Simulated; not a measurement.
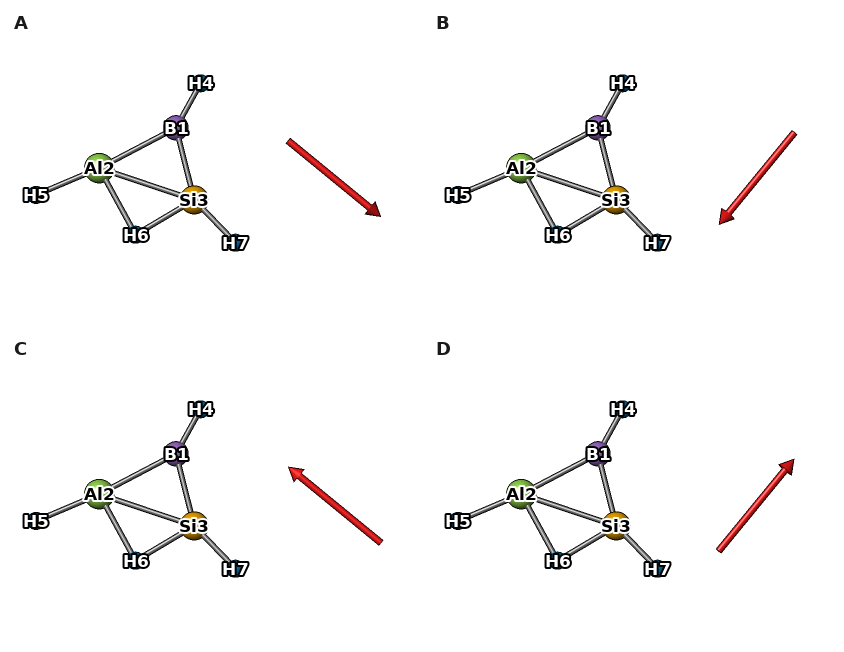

The same molecule four times, each with an arrow. The computed structure is the end point of a PBE-D4/def2-SVP optimisation. No frequency run is at hand to confirm it as a minimum. Level of theory: RKS PBE-D4/def2-SVP.

Which arrow points along the dipole moment, from the negative to the positive end?

B. The dipole moment is 1.39 D; it points from the side of H4 to the side of H5 (the outermost atoms at the two ends).

The run behind this (7 atoms in its input) took 27 s of wall time on 2 threads of Arm Neoverse V2. The host was shared, and the program was a development build.
